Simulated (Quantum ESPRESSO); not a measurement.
## Single-point calculation, with input and output: CrN (part 1 of 2)

- system: CrN (Pm-3m, 2 atoms in the cell)
- method: Kohn-Sham DFT of a periodic cell, PBE, DFT+U, GBRV 1.5 PBE, spin-polarised (Quantum ESPRESSO 7.5)

The structure was built on a prototype by a generator; it need not be a known phase.

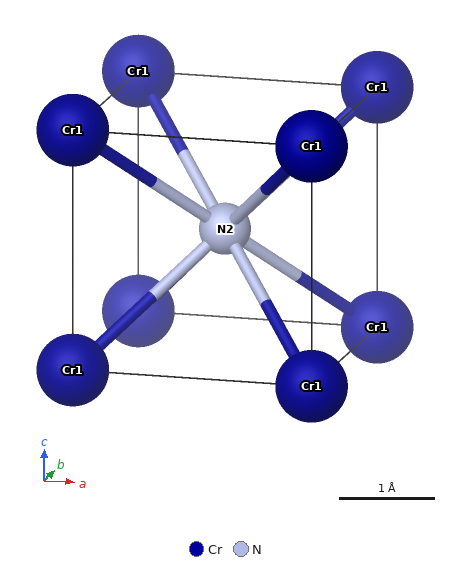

*The structure (ball-and-stick view of the cell of the calculation, seen slightly off an axis; atoms are numbered from 1 in the order of the input).*

Near neighbours in the crystal (not all of them lie inside the picture): Cr has 8 N at 2.26 Å; N has 8 Cr at 2.26 Å.

The input
```
&CONTROL
  calculation = 'scf'
  prefix = 'pwscf'
  outdir = './tmp'
  pseudo_dir = './pseudo'
  tprnfor = .true.
  disk_io = 'low'
/
&SYSTEM
  ibrav = 0
  nat = 2
  ntyp = 2
  ecutwfc = 45
  ecutrho = 360
  nbnd = 19
  occupations = 'smearing'
  smearing = 'gaussian'
  degauss = 0.00367493
  nspin = 2
  starting_magnetization(1) = 0.2143
  starting_magnetization(2) = 0
  tot_magnetization = 3
  nosym = .true.
/
&ELECTRONS
  conv_thr = 8d-08
  electron_maxstep = 120
  mixing_beta = 0.3
  mixing_ndim = 12
  startingpot = 'file'
  mixing_fixed_ns = 5
/
ATOMIC_SPECIES
Cr    51.9961 cr_pbe_v1.5.uspp.F.UPF
N     14.0070 n_pbe_v1.2.uspp.F.UPF
CELL_PARAMETERS angstrom
   2.6064777300    0.0000000000    0.0000000000
   0.0000000000    2.6064777300    0.0000000000
   0.0000000000    0.0000000000    2.6064777300
ATOMIC_POSITIONS crystal
Cr     0.0000000000    0.0000000000    0.0000000000
N      0.5000000000    0.5000000000    0.5000000000
K_POINTS automatic
6 6 6 0 0 0
HUBBARD {ortho-atomic}
U Cr-3d 2.0
```

File pp_density.in
```
&INPUTPP
  prefix = 'pwscf'
  outdir = './tmp'
  filplot = 'density.dat'
  plot_num = 0
/
&PLOT
  nfile = 1
  filepp(1) = 'density.dat'
  iflag = 3
  output_format = 6
  fileout = 'density.cube'
/
```

File pp_potential.in
```
&INPUTPP
  prefix = 'pwscf'
  outdir = './tmp'
  filplot = 'potential.dat'
  plot_num = 11
/
&PLOT
  nfile = 1
  filepp(1) = 'potential.dat'
  iflag = 3
  output_format = 6
  fileout = 'potential.cube'
/
```

File pp_spin.in
```
&INPUTPP
  prefix = 'pwscf'
  outdir = './tmp'
  filplot = 'spin.dat'
  plot_num = 6
/
&PLOT
  nfile = 1
  filepp(1) = 'spin.dat'
  iflag = 3
  output_format = 6
  fileout = 'spin.cube'
/
```

File start.in
```
&CONTROL
  calculation = 'scf'
  prefix = 'pwscf'
  outdir = './tmp'
  pseudo_dir = './pseudo'
  disk_io = 'nowf'
/
&SYSTEM
  ibrav = 0
  nat = 2
  ntyp = 2
  ecutwfc = 45
  ecutrho = 360
  nbnd = 19
  occupations = 'smearing'
  smearing = 'gaussian'
  degauss = 0.00367493
  nspin = 2
  starting_magnetization(1) = 0.2143
  starting_magnetization(2) = 0
  tot_magnetization = 3
  nosym = .true.
/
&ELECTRONS
  conv_thr = 8d-08
  electron_maxstep = 1
  mixing_beta = 0.3
  mixing_ndim = 12
  scf_must_converge = .false.
/
ATOMIC_SPECIES
Cr    51.9961 cr_pbe_v1.5.uspp.F.UPF
N     14.0070 n_pbe_v1.2.uspp.F.UPF
CELL_PARAMETERS angstrom
   2.6064777300    0.0000000000    0.0000000000
   0.0000000000    2.6064777300    0.0000000000
   0.0000000000    0.0000000000    2.6064777300
ATOMIC_POSITIONS crystal
Cr     0.0000000000    0.0000000000    0.0000000000
N      0.5000000000    0.5000000000    0.5000000000
K_POINTS automatic
6 6 6 0 0 0
HUBBARD {ortho-atomic}
U Cr-3d 2.0
```

Machine: 1 thread of Arm Neoverse V2, 24 GiB of memory available, shared host.

Command:
```bash
OMP_NUM_THREADS=1 pw.x -in start.in > start.out
cp occup.txt tmp/pwscf.save/occup.txt
OMP_NUM_THREADS=1 pw.x -in pw.in > pw.out
OMP_NUM_THREADS=1 pp.x -in pp_density.in > pp_density.out
OMP_NUM_THREADS=1 pp.x -in pp_potential.in > pp_potential.out
OMP_NUM_THREADS=1 pp.x -in pp_spin.in > pp_spin.out
```

Log
```
This program is part of the open-source Quantum ESPRESSO suite
     for quantum simulation of materials; please cite
         "P. Giannozzi et al., J. Phys.:Condens. Matter 21 395502 (2009);
         "P. Giannozzi et al., J. Phys.:Condens. Matter 29 465901 (2017);
         "P. Giannozzi et al., J. Chem. Phys. 152 154105 (2020);
          URL
     in publications or presentations arising from this work. More details at

     G-vector sticks info
     --------------------
     sticks:   dense  smooth     PW     G-vecs:    dense   smooth      PW
     Sum         697     349    121                13805     4945     949

     Using Slab Decomposition

     bravais-lattice index     =            0
     lattice parameter (alat)  =       4.9255  a.u.
     unit-cell volume          =     119.4975 (a.u.)^3
     number of atoms/cell      =            2
     number of atomic types    =            2
     number of electrons       =        19.00 (up:  11.00, down:   8.00)
     number of Kohn-Sham states=           19
     kinetic-energy cutoff     =      45.0000  Ry
     charge density cutoff     =     360.0000  Ry
     scf convergence threshold =      8.0E-08
     mixing beta               =       0.3000
     number of iterations used =           12  plain     mixing
     Exchange-correlation= SLA  PW   PBE  PBE
                           (   1   4   3   4   0   0   0)
     Hubbard projectors: ortho-atomic
     Hubbard parameters of DFT+U (Dudarev formulation) in eV:
     U(Cr-3d) =  2.0000

     Internal variables: lda_plus_u =T, lda_plus_u_kind = 0

     Internal variables: orbital_resolved =F, hub_pot_fix =F, apply_U = F

     celldm(1)=   4.925529  celldm(2)=   0.000000  celldm(3)=   0.000000
     celldm(4)=   0.000000  celldm(5)=   0.000000  celldm(6)=   0.000000

     crystal axes: (cart. coord. in units of alat)
               a(1) = (   1.000000   0.000000   0.000000 )
               a(2) = (   0.000000   1.000000   0.000000 )
               a(3) = (   0.000000   0.000000   1.000000 )

     reciprocal axes: (cart. coord. in units 2 pi/alat)
               b(1) = (  1.000000  0.000000  0.000000 )
               b(2) = (  0.000000  1.000000  0.000000 )
               b(3) = (  0.000000  0.000000  1.000000 )

     PseudoPot. # 1 for Cr read from file:
     cr_pbe_v1.5.uspp.F.UPF
     Pseudo is Ultrasoft + core correction, Zval = 14.0
     Generated by new atomic code, or converted to UPF format
     Using radial grid of  857 points,  6 beta functions with:
                l(1) =   0
                l(2) =   0
                l(3) =   1
                l(4) =   1
                l(5) =   2
                l(6) =   2
     Q(r) pseudized with  8 coefficients,  rinner =    0.950   0.950   0.950
                                                       0.950   0.950

     PseudoPot. # 2 for N  read from file:
     n_pbe_v1.2.uspp.F.UPF
     Pseudo is Ultrasoft + core correction, Zval =  5.0
     Generated by new atomic code, or converted to UPF format
     Using radial grid of  729 points,  4 beta functions with:
                l(1) =   0
                l(2) =   0
                l(3) =   1
                l(4) =   1
     Q(r) pseudized with  8 coefficients,  rinner =    0.900   0.900   0.900

     atomic species   valence    mass     pseudopotential
     Cr               14.00    51.99610     Cr( 1.00)
     N                 5.00    14.00700     N ( 1.00)

     Starting magnetic structure
     atomic species   magnetization
     Cr              0.214
     N               0.000

     No symmetry found

   Cartesian axes

     site n.     atom                  positions (alat units)
         1        Cr     tau(   1) = (   0.0000000   0.0000000   0.0000000  )
         2        N      tau(   2) = (   0.5000000   0.5000000   0.5000000  )

     number of k points=   112  Gaussian smearing, width (Ry)=  0.0037

     Number of k-points >= 100: set verbosity='high' to print them.

     Dense  grid:    13805 G-vectors     FFT dimensions: (  30,  30,  30)

     Smooth grid:     4945 G-vectors     FFT dimensions: (  24,  24,  24)

     Check: negative core charge=   -0.000010
     Generating pointlists ...
     new r_m :   0.3572 (alat units)  1.7596 (a.u.) for type    1
     new r_m :   0.3572 (alat units)  1.7596 (a.u.) for type    2

     The initial density is read from file :
     ./tmp/pwscf.save/charge-density

     negative rho (up, down):  3.413E-04 5.215E-03
     Number of Hubbard iterations with fixed ns =  5

     STARTING HUBBARD OCCUPATIONS:

     =================== HUBBARD OCCUPATIONS ===================
     ------------------------ ATOM    1 ------------------------
     Tr[ns(  1)] (up, down, total) =   3.00000  0.00000  3.00000
     Atomic magnetic moment for atom   1 =   3.00000
     SPIN  1
     eigenvalues:
      -0.000  0.000  1.000  1.000  1.000
     eigenvectors (columns):
       0.051 -0.199 -0.509  0.635  0.543
       0.046  0.333 -0.578  0.238 -0.704
       0.506 -0.789 -0.131 -0.151 -0.283
      -0.859 -0.455 -0.158 -0.061 -0.162
      -0.027 -0.140  0.603  0.716 -0.321
     occupation matrix ns (before diag.):
       0.958  0.064 -0.183 -0.047 -0.026
       0.064  0.887  0.239  0.191  0.048
      -0.183  0.239  0.120  0.076 -0.097
      -0.047  0.191  0.076  0.055 -0.087
      -0.026  0.048 -0.097 -0.087  0.980
     SPIN  2
     eigenvalues:
       0.000  0.000  0.000  0.000  0.000
     eigenvectors (columns):
       1.000  0.000  0.000  0.000  0.000
       0.000  1.000  0.000  0.000  0.000
       0.000  0.000  1.000  0.000  0.000
       0.000  0.000  0.000  1.000  0.000
       0.000  0.000  0.000  0.000  1.000
     occupation matrix ns (before diag.):
       0.000  0.000  0.000  0.000  0.000
       0.000  0.000  0.000  0.000  0.000
       0.000  0.000  0.000  0.000  0.000
       0.000  0.000  0.000  0.000  0.000
       0.000  0.000  0.000  0.000  0.000

     Number of occupied Hubbard levels =    3.0000

     Atomic wfc used for Hubbard projectors are orthogonalized

     Starting wfcs are   14 randomized atomic wfcs +    5 random wfcs

     Self-consistent Calculation

     iteration #  1     ecut=    45.00 Ry     beta= 0.30
     Davidson diagonalization with overlap
     ethr =  1.00E-05,  avg # of iterations = 10.2

     =================== HUBBARD OCCUPATIONS ===================
     ------------------------ ATOM    1 ------------------------
     Tr[ns(  1)] (up, down, total) =   4.91529  3.73292  8.64821
     Atomic magnetic moment for atom   1 =   1.18237
     SPIN  1
     eigenvalues:
       0.980  0.982  0.982  0.985  0.987
     eigenvectors (columns):
      -0.048 -0.005  0.000  0.051 -0.998
       0.277  0.864  0.412  0.083 -0.013
      -0.953  0.297  0.012  0.029  0.046
       0.002 -0.096 -0.000  0.994  0.051
      -0.112 -0.395  0.911 -0.038  0.005
     occupation matrix ns (before diag.):
       0.987  0.000 -0.000 -0.000 -0.000
       0.000  0.981  0.000  0.000  0.000
      -0.000  0.000  0.980  0.000 -0.000
      -0.000  0.000  0.000  0.985 -0.000
      -0.000  0.000 -0.000 -0.000  0.982
     SPIN  2
     eigenvalues:
       0.681  0.681  0.790  0.790  0.790
     eigenvectors (columns):
       0.485  0.875 -0.000  0.000 -0.000
       0.000  0.000  0.424 -0.483  0.766
       0.000 -0.000 -0.519 -0.823 -0.232
       0.875 -0.485 -0.000  0.001 -0.000
      -0.000 -0.000 -0.743  0.299  0.599
     occupation matrix ns (before diag.):
       0.681 -0.000  0.000 -0.000  0.000
      -0.000  0.790 -0.000 -0.000  0.000
       0.000 -0.000  0.790 -0.000 -0.000
      -0.000 -0.000 -0.000  0.681  0.000
       0.000  0.000 -0.000  0.000  0.790

     Number of occupied Hubbard levels =    8.6482

     RESET ns to initial values (iter <= mixing_fixed_ns)

     negative rho (up, down):  0.000E+00 7.826E-04

     total energy              =    -186.71854929 Ry
     estimated scf accuracy    <      31.05725863 Ry

     total magnetization       =     3.00 Bohr mag/cell
     absolute magnetization    =     3.00 Bohr mag/cell

     iteration #  2     ecut=    45.00 Ry     beta= 0.30
     Davidson diagonalization with overlap
     ethr =  1.00E-02,  avg # of iterations =  2.2

     RESET ns to initial values (iter <= mixing_fixed_ns)

     negative rho (up, down):  0.000E+00 9.791E-04

     total energy              =    -194.88129462 Ry
     estimated scf accuracy    <       6.26880950 Ry

     total magnetization       =     3.00 Bohr mag/cell
     absolute magnetization    =     3.00 Bohr mag/cell

     iteration #  3     ecut=    45.00 Ry     beta= 0.30
     Davidson diagonalization with overlap
     ethr =  1.00E-02,  avg # of iterations =  1.5

     RESET ns to initial values (iter <= mixing_fixed_ns)

     negative rho (up, down):  0.000E+00 1.067E-03

     total energy              =    -195.36263198 Ry
     estimated scf accuracy    <       0.55878147 Ry

     total magnetization       =     3.00 Bohr mag/cell
     absolute magnetization    =     3.11 Bohr mag/cell

     iteration #  4     ecut=    45.00 Ry     beta= 0.30
     Davidson diagonalization with overlap
     ethr =  2.94E-03,  avg # of iterations =  1.0

     RESET ns to initial values (iter <= mixing_fixed_ns)

     negative rho (up, down):  0.000E+00 1.193E-03

     total energy              =    -195.38186885 Ry
     estimated scf accuracy    <       0.19579911 Ry

     total magnetization       =     3.00 Bohr mag/cell
     absolute magnetization    =     3.19 Bohr mag/cell

     iteration #  5     ecut=    45.00 Ry     beta= 0.30
     Davidson diagonalization with overlap
     ethr =  1.03E-03,  avg # of iterations =  1.0

     RESET ns to initial values (iter <= mixing_fixed_ns)

     negative rho (up, down):  0.000E+00 1.280E-03

     total energy              =    -195.37428643 Ry
     estimated scf accuracy    <       0.20655720 Ry

     total magnetization       =     3.00 Bohr mag/cell
     absolute magnetization    =     3.22 Bohr mag/cell

     iteration #  6     ecut=    45.00 Ry     beta= 0.30
     Davidson diagonalization with overlap
     ethr =  1.03E-03,  avg # of iterations =  1.0

     negative rho (up, down):  0.000E+00 1.280E-03

     total energy              =    -195.37520945 Ry
     estimated scf accuracy    <       0.19490340 Ry

     total magnetization       =     3.00 Bohr mag/cell
     absolute magnetization    =     3.26 Bohr mag/cell

     iteration #  7     ecut=    45.00 Ry     beta= 0.30
     Davidson diagonalization with overlap
     ethr =  1.03E-03,  avg # of iterations =  1.0

     negative rho (up, down):  0.000E+00 1.350E-03

     total energy              =    -195.37346499 Ry
     estimated scf accuracy    <       0.19486622 Ry

     total magnetization       =     3.00 Bohr mag/cell
     absolute magnetization    =     3.26 Bohr mag/cell

     iteration #  8     ecut=    45.00 Ry     beta= 0.30
     Davidson diagonalization with overlap
     ethr =  1.03E-03,  avg # of iterations =  1.0

     negative rho (up, down):  0.000E+00 1.585E-03

     total energy              =    -195.38668743 Ry
     estimated scf accuracy    <       0.17504878 Ry

     total magnetization       =     3.00 Bohr mag/cell
     absolute magnetization    =     3.27 Bohr mag/cell

     iteration #  9     ecut=    45.00 Ry     beta= 0.30
     Davidson diagonalization with overlap
     ethr =  9.21E-04,  avg # of iterations =  1.0

     negative rho (up, down):  0.000E+00 2.587E-03

     total energy              =    -195.41165048 Ry
     estimated scf accuracy    <       0.15457949 Ry

     total magnetization       =     3.00 Bohr mag/cell
     absolute magnetization    =     3.32 Bohr mag/cell

     iteration # 10     ecut=    45.00 Ry     beta= 0.30
     Davidson diagonalization with overlap
     ethr =  8.14E-04,  avg # of iterations =  1.0

     negative rho (up, down):  0.000E+00 2.662E-03

     total energy              =    -195.42476404 Ry
     estimated scf accuracy    <       0.05290369 Ry

     total magnetization       =     3.00 Bohr mag/cell
     absolute magnetization    =     3.54 Bohr mag/cell

     iteration # 11     ecut=    45.00 Ry     beta= 0.30
     Davidson diagonalization with overlap
     ethr =  2.78E-04,  avg # of iterations =  1.0

     negative rho (up, down):  0.000E+00 2.759E-03

     total energy              =    -195.43138031 Ry
     estimated scf accuracy    <       0.04317303 Ry

     total magnetization       =     3.00 Bohr mag/cell
     absolute magnetization    =     3.57 Bohr mag/cell

     iteration # 12     ecut=    45.00 Ry     beta= 0.30
     Davidson diagonalization with overlap
     ethr =  2.27E-04,  avg # of iterations =  1.0

     negative rho (up, down):  0.000E+00 2.754E-03

     total energy              =    -195.43561256 Ry
     estimated scf accuracy    <       0.03479161 Ry

     total magnetization       =     3.00 Bohr mag/cell
     absolute magnetization    =     3.60 Bohr mag/cell

     iteration # 13     ecut=    45.00 Ry     beta= 0.30
     Davidson diagonalization with overlap
     ethr =  1.83E-04,  avg # of iterations =  1.0

     negative rho (up, down):  0.000E+00 2.917E-03

     total energy              =    -195.44196624 Ry
     estimated scf accuracy    <       0.03004783 Ry

     total magnetization       =     3.00 Bohr mag/cell
     absolute magnetization    =     3.62 Bohr mag/cell

     iteration # 14     ecut=    45.00 Ry     beta= 0.30
     Davidson diagonalization with overlap
     ethr =  1.58E-04,  avg # of iterations =  1.0

     negative rho (up, down):  0.000E+00 4.429E-03
```

Cost: the PBE+U single point behind this (2 atoms in its input) took 90 s (wall time) on one thread of Arm Neoverse V2. The machine was shared with other jobs.
